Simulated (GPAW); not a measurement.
# Polarising tetragonal SnO monolayer with a field along the normal

The dipole of the cell at several fields, atoms fixed. What does the strongest field give, and what length does the slope stand for?

How it was computed: GPAW 26.7.0, plane waves (500 eV), PAW setups, PBE, 7×7 mesh, a dipole layer in the vacuum; geometry relaxed without an applied field with GPAW. The cell's area is 14.23 Å², and e/ε0 = 180.95 V Å.

Results, with one row withheld:

```
field (V/Å)  dipole (e Å)
       −0.2       −0.0774
       −0.1       −0.0387
      −0.05       −0.0193
       0.05        0.0193
        0.1        0.0387
        0.2        0.0774
        0.3             ?
```

**Question.** What is the dipole at 0.3 V/Å?

**Working.** A line through the 6 points has the slope α = 0.387 e Å per V/Å and the intercept p₀ = 0.0000 e Å (r.m.s. residual 2.8e−05). At 0.3 V/Å it gives p = 0.0000 + 0.387 × 0.3 = 0.1161 e Å; the run gives 0.1162 e Å, so the response stays linear to 0.1 % of the induced part. Dividing by ε0 and the area: α/(ε0 A) = 0.387 × 180.95 / 14.23 = 4.92 Å, against 2.39 Å between the outer nuclei. For a gapped layer this length is t(1 − 1/ε), so it fixes ε only once a thickness t is chosen.

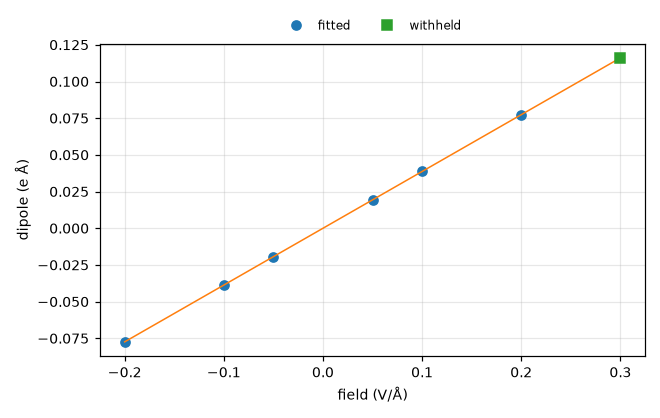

The line and the withheld run.

**Limits.** This is the electronic response alone; ions that move would add to it in polar layers. No run was spin-polarised, so magnetic states weren't tested. Spin-orbit coupling is left out, which matters for the heavier atoms here.

Measured cost of this study's runs, whether or not they are used above (GPAW, PBE, SnO, 4 atoms, k-mesh 7×7), all on 1 thread of AMD EPYC 9B14 (Zen 4), shared host:

| run | cutoff | runs | wall time |
| --- | --- | --- | --- |
| relaxation | 600 eV | 1 | 6.8 min |
| whole script | 500 eV | 8 | 24 to 53 s each |

[Logs are printed without paths, hosts, clocks, repeated set-up lines and the standing remarks that a program may print on its own settings, such as how far it seeks lower states.]
